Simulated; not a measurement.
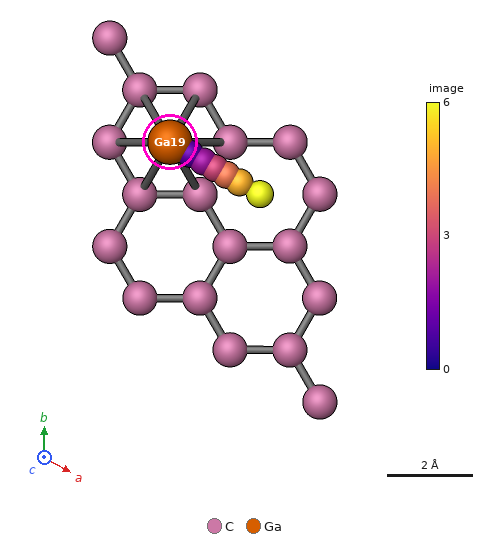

A search for the minimum-energy path of Ga on graphene monolayer (19 atoms in the cell) by the nudged elastic band. Images are numbered from 0 (start) to 6 (end). The start is drawn whole; smaller spheres mark the moving atoms (Ga) in the later images, joined by lines and coloured by the number of the image. A ball-and-stick model of the simulation cell, with the vacuum cut short (origin moved), seen along the c axis. The moving atom is ringed, with any periodic copies. Bonds to atoms that aren't drawn are left out.

All numbers below come from DFT PBE, scalar-relativistic, plane waves, PAW. Set-up: plane-wave cutoff 420 eV; k-point mesh 2 × 2 × 1; Gaussian smearing 0.05 eV; spin collinear; 5 movable images; climbing image; force threshold 0.05 eV/Å; iteration limit 51; optimiser L-BFGS; starting path by straight interpolation.

What moves, how far, and at what cost in energy?

Answer. The adsorbate starts on a hollow site and hops by a lattice vector of the surface; other mechanisms, such as exchange with a surface atom, weren't searched. The Ga atom travels furthest, 2.47 Å from end to end, on a straight line. At the highest image its nearest neighbour (C) is 2.38 Å away, against 2.60 Å at the start. The barrier is about 0.162 eV in both directions, with image 3 at the top; the ends have the same energy. The band converged in 10 iterations. The largest component of the band force went from 1.6 to 0.032 eV/Å. The climbing image converged on the top of the path. A check of its curvatures didn't confirm a first-order saddle.

Limits of the set-up: the k-point mesh may be coarse for a cell with partly filled bands; the periodic images lie only 7.4 Å apart, so the values are limited by the cell's size.

Cost: 4 min on 2 threads of INTEL(R) XEON(R) PLATINUM 8581C CPU @ 2.10GHz (Emerald Rapids) (shared host), peak memory 1.8 GiB.
